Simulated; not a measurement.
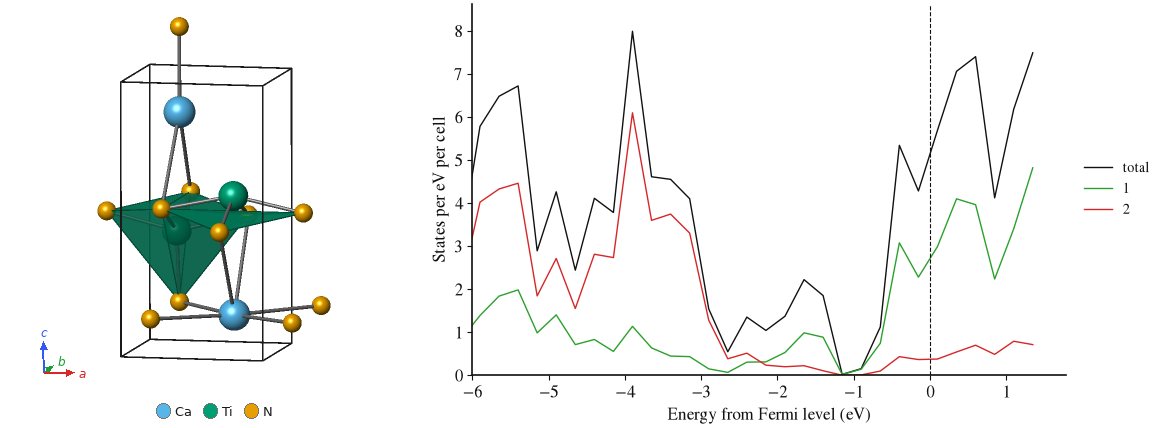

Density of states, beside the structure. Energies are counted from the Fermi level. The partial curves are projected on Löwdin-orthogonalised atomic shells.

Structure: Ca₂Ti₂N₃ (defect cell), 7 atoms in the cell, cell charge −2 e; a = 3.99 Å, b = 3.63 Å, c = 7.65 Å, α = 90.14°, β = 90.00°, γ = 89.06°.

DFT with PBE, PAW plane waves, no spin polarisation, 5×5×3 k mesh.

Q: The numbered curves are projections. Which is which? The candidates: N, Ti.

A: 1 is Ti; 2 is N.

Q: Metal or insulator, and how many states lie at the Fermi level?

A: It is a metal. The density of states at the Fermi level is about 5 per eV and cell (mean within 0.25 eV), or 0.71 per atom.

The electron count is odd and the run has no spin polarisation, so a magnetic state may lie lower. The atoms aren't at rest in this cell (largest force 1.7 eV/Å), so the relaxed material can differ. The cell carries a charge of -2 e on a uniform background.

Timing: the run behind this (7 atoms in its input) took 96 s on one thread (processor not recorded). The program was a development build.
